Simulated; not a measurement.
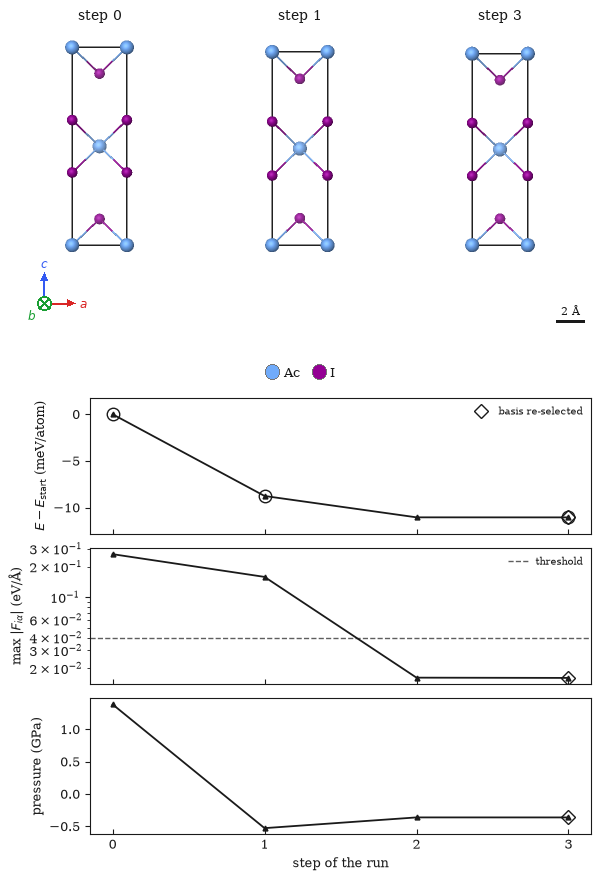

Frames of a relaxation of crystalline AcI$_{2}$ (built on the MoSi2 type) (coarse preliminary run), marked on the history of the run. A ball-and-stick model of the conventional cell (2 times the calculation's cell), seen along the b axis. Lengths and directions refer to the drawn axes.

Case: volume 36.295 Å^3/atom.

All numbers below come from DFT LDA, scalar-relativistic, plane waves, PAW. Set-up: plane-wave cutoff 600 eV; k-point mesh 6 × 6 × 6; occupations gaussian; smearing width 0.05 eV; no spin polarisation; cell relaxed at fixed volume; force threshold 0.04 eV/Å; at most 40 steps.

Describe the path.

The largest moves relative to the cell, 0.078 Å, are those of I atoms. Ac stays in place. The drawn cell changes at constant volume: a = b 3.921 → 3.985 Å (+1.6 %), c 14.167 → 13.715 Å (−3.2 %). Some distances before and after: Ac–I 3.348 → 3.395 Å. The space group stays I4/mmm (No. 139). Over 2 accepted moves (3 points after the start) the energy falls by 11.1 meV per atom. The largest force component goes from 0.26 to 0.016 eV/Å. The pressure goes from 1.39 to −0.36 GPa. At 1 point the geometry stayed and the basis and grid were re-selected for the new cell (energy shift of less than 0.05 meV per atom at most each time). From step 0 to 1: I atoms move most (0.10 Å), energy −8.8 meV per atom. From step 1 to 3: I atoms move most (0.02 Å), energy −2.3 meV per atom.

```
step  E − E(0), meV/atom  largest force component, eV/Å  pressure, GPa                      note
   0                0.00                         0.2647           1.39                          
   1               -8.76                         0.1582          -0.53                          
   2              -11.05                         0.0162          -0.36                          
   3              -11.05                         0.0161          -0.36  same geometry, new basis
```

Limits of the set-up: an odd number of electrons was run without spin polarisation, which fails if the electron would localise.

Time and hardware: the LDA fixed-volume relaxation behind this (3 atoms in its input) took 30 s (wall time) on 4 threads of Arm Neoverse N1, with a peak memory of 0.76 GiB. The command was `dft run input.yaml --threads 4 --pin off --max-ram 4096MiB --backend cpu --events-out ev --progress --plain --runs-dir out`. The host was shared with other jobs. The program was a development build.
